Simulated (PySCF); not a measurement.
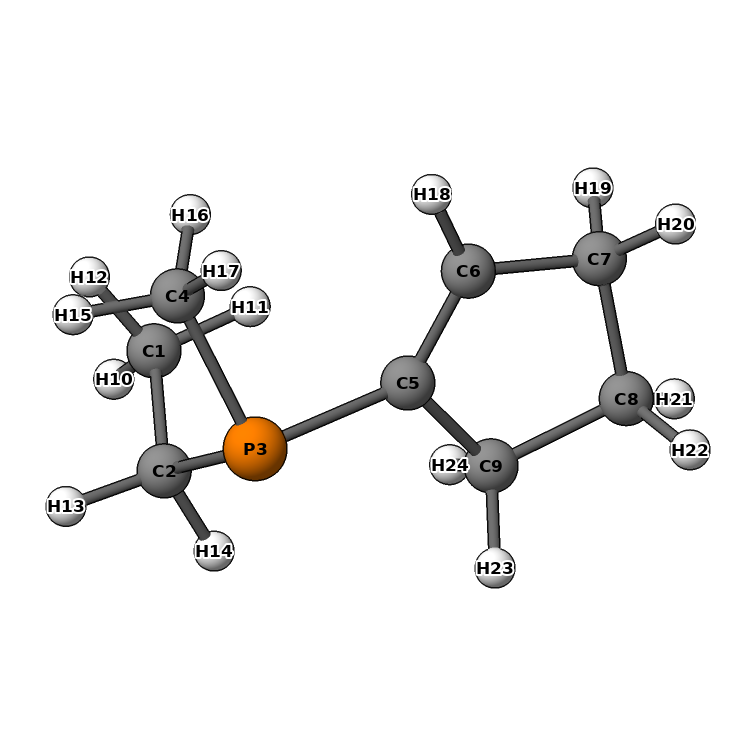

The questions are on isotropic NMR shieldings of the C atoms. Computed geometry: GFN2-xTB optimisation. No frequency run is at hand to confirm it as a minimum. Method: GIAO PBE0/pcSseg-1 NMR shielding, non-relativistic, gas phase (PySCF 2.14.0).

Give the isotropic NMR shieldings of the C atoms atom by atom.

| atom | σ (ppm) |
| --- | --- |
| C1 | 178.7 |
| C2 | 165.3 |
| C4 | 177.7 |
| C5 | 32.8 |
| C6 | 46.2 |
| C7 | 148.5 |
| C8 | 159.1 |
| C9 | 147.7 |

The geometry is semi-empirical. Around P such bond lengths and angles can be off by a tenth of an ångström or more and by several degrees, and values that hang on the shape move with them.

Timing: the PBE0/pcSseg-1 NMR shielding run behind this (24 atoms in its input) took 65 s of wall time on one thread of Arm Neoverse V1, with a peak memory of 1.1 GiB. The host was shared with other jobs.
